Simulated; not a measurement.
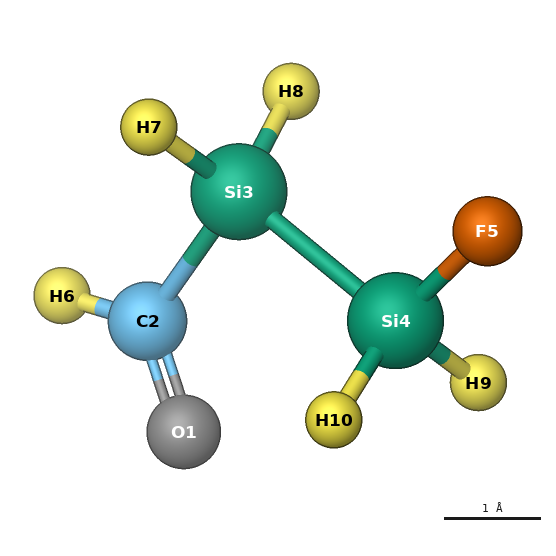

Orthographic view with a scale bar. The geometry was computed by an optimisation with PBE-D4/def2-SVP. No frequency run is at hand to confirm it as a minimum.

Write Cartesian coordinates in Å in the frame of the picture: x to the right, y up, z towards the viewer, origin at the mean of the atomic positions.

```xyz
10
CH5FOSi2
O   -0.97  -1.58  -1.08
C   -1.35  -0.42  -1.15
Si  -0.40   0.94  -0.13
Si   1.24  -0.41   0.90
F    2.21   0.52   1.85
H   -2.25  -0.15  -1.79
H   -1.34   1.62   0.84
H    0.15   1.99  -1.06
H    2.11  -1.06  -0.14
H    0.60  -1.45   1.77
```

The calculation behind this (10 atoms in its input) took 24 s (wall time) on 4 threads of Arm Neoverse V1. The host was shared, so the time is rough. The program was a development build.
